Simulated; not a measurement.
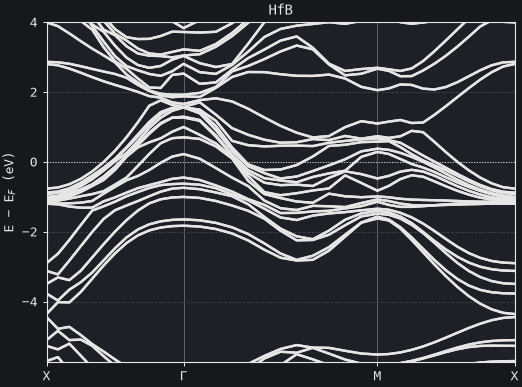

Band structure. Energies are counted from the Fermi level.

This input was run:

```
crystal:
  lattice:
    - [3.4180103421, 0.0, 0.0]
    - [0.0, 3.4180103421, 0.0]
    - [0.0, 0.0, 24.6675931642]
  atoms:
    - { symbol: Hf, position: [0.0, 0.0, 0.3058691257] }
    - { symbol: B, position: [0.5, 0.5, 0.3043400481] }
    - { symbol: Hf, position: [0.5, 0.5, 0.401655544] }
    - { symbol: B, position: [0.0, 0.0, 0.4030561495] }
    - { symbol: Hf, position: [0.0, 0.0, 0.5000000003] }
    - { symbol: B, position: [0.5, 0.5, 0.4999999991] }
    - { symbol: Hf, position: [0.5, 0.5, 0.5983444565] }
    - { symbol: B, position: [0.0, 0.0, 0.5969438501] }
    - { symbol: Hf, position: [0.0, 0.0, 0.6941308718] }
    - { symbol: B, position: [0.5, 0.5, 0.6956599549] }
basis:
  ecutwfc: 420
kpoints:
  mp_grid: { grid: [10, 10, 1] }
  band_path:
    path: [[0.5, 0, 0], [0, 0, 0], [0.5, 0.5, 0], [0.5, 0, 0]]
    npoints: 12
hamiltonian:
  xc: pbe
scf:
  occupations: { method: gaussian, width: 0.1 }
  n_extra_bands: 52
output:
  forces: true
  eigenvalues: true
  populations: true
  fatbands: true
  write_density: true
  write_potential: true
  elf: true
  volumetric_format: npy
magnetization:
  noncollinear: true
  spin_orbit: true
efield:
  axis: 3
  dipole_correction: true
  ramp_width: 0.04
```

Run as:
```bash
dft run input.yaml --threads 2 --pin off --max-ram 5632MiB --backend cpu --events-out ev --progress --plain --runs-dir out
```

Question: Does this material conduct, going by its bands?

Answer: A metal: 18 spinor bands cross the Fermi level along this path (the two partners of a degenerate pair count as two).

Question: Which levels at X lie nearest to the Fermi level?

Answer: At X the nearest levels lie 0.77 eV below and 2.80 eV above the Fermi level.

Question: On which lines of the path do bands cross the Fermi level?

Answer: Bands cross the Fermi level on every line of the path.

The PBE single point with spin-orbit coupling behind this (10 atoms in its input) took 20 min on 2 threads of Arm Neoverse V1, with a peak memory of 3.6 GiB. The host was shared with other jobs. The program was a development build.
